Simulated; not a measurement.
**CHBFSi (doublet): density, localisation and related maps**

Input

```
crystal:
  periodic: [false, false, false]
  atoms:
    - {symbol: C, position_ang: [-0.489703, 0.316294, 0.014210]}
    - {symbol: B, position_ang: [-0.994644, 1.655889, -0.441334]}
    - {symbol: F, position_ang: [-2.162815, 1.822031, -1.064292]}
    - {symbol: Si, position_ang: [0.182560, -1.158390, 0.575351]}
    - {symbol: H, position_ang: [-0.308330, 2.638797, -0.234093]}
basis:
  gaussian: {orbitals: def2-TZVPD}
magnetization: {spin_polarized: true, initial_magnetization: 1}
output: {forces: true, orbitals: {seedname: orbitals}}
hamiltonian: {xc: {name: PBE0}}
```

Command:

```sh
dft run input.yaml --threads 1 --pin off --max-ram 2610MiB --events-out events.jsonl --progress --plain --runs-dir runs
```

Geometry: r2SCAN-D4/def2-SVP.

Level of theory: isolated molecule in a Gaussian basis; Kohn-Sham density functional theory, functional PBE0.

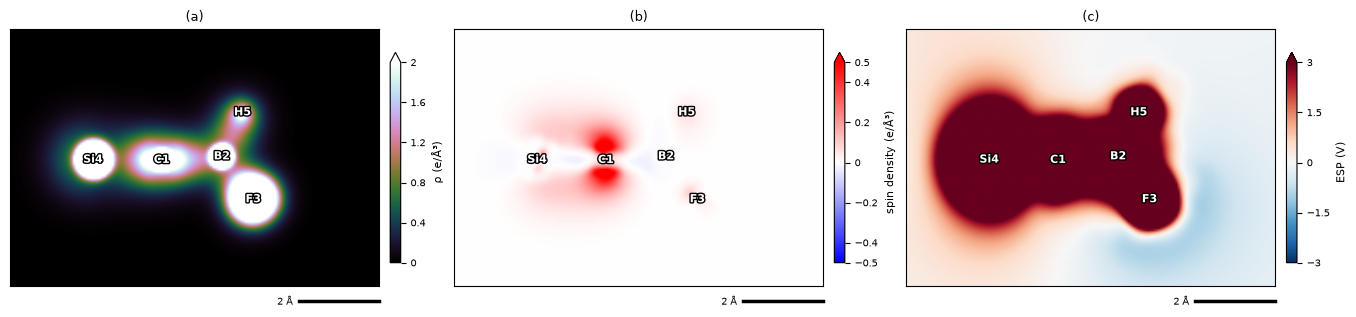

Figure 1. (a) electron density; (b) spin density; (c) electrostatic potential on the molecular plane.

What do the fields say about this system?

Atoms in the plane: C, B, F, Si and H.
B–F (1.33 Å): ρ at the midpoint is about 2.1 e/Å³.
C–B (1.50 Å): ρ at the midpoint is about 1.6 e/Å³.
C–Si (1.72 Å): ρ is about 1.2 e/Å³ halfway.
B–H (1.22 Å): ρ at the midpoint is about 1.2 e/Å³.
The unpaired spin (1 electron) lies mostly on C1 (about 0.6) and Si4 (about 0.4), in electrons by Hirshfeld's partition.
In this plane, outside the dense part of the molecule, the potential is most negative (−1.0 V) near F3.

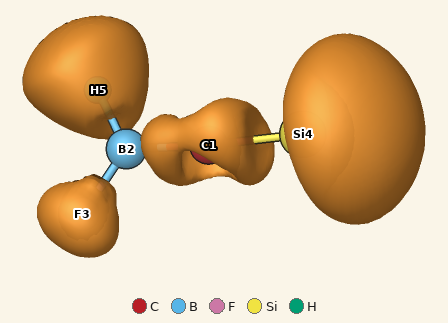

Figure 2. Isosurface of the electron localisation function at 0.8 (orange), seen at an oblique angle. Only the valence region is drawn (cores and ρ < 0.01 e/Å³ removed).

Where are the electrons localised?

At this value the surface marks out one region around a hydrogen nucleus, one region on C in which the atom's valence shell and bonds are merged, one region on F in which the atom's valence shell and bonds are merged and one lobe on Si, pointing away from the bonds (non-bonding electrons). Along the contacts the grid gives the following. B–F (1.33 Å): the ELF peaks at about 0.85 between the atoms (a shared but strongly polarised pair). C–B (1.50 Å): the ELF peaks at about 0.95 between the atoms (localised, covalent bonding).

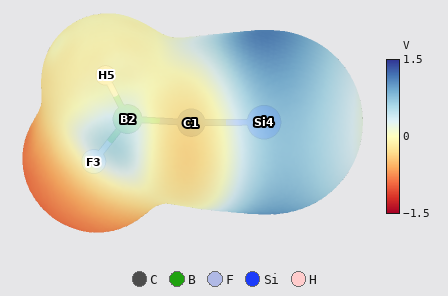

Figure 3. The electrostatic potential painted on the density surface at 0.001 e/bohr³, seen at a tilt; red is negative and blue positive.

Which sites attract a positive test charge, and which a negative one?

A positive charge is drawn to the negative regions and a negative charge to the positive ones. The most negative region (about −0.9 V, or −21 kcal/mol for a unit charge) lies over F3, the most positive (about +1.1 V, or +25 kcal/mol for a unit charge) over Si4.

How polar is the molecule by this calculation?

Its dipole moment is 2.29 D.

Timing: the run behind this (5 atoms in its input) took 7.8 s (wall time) on one thread of Intel Xeon 6975P-C (Granite Rapids). The host was shared, and the program was a development build.
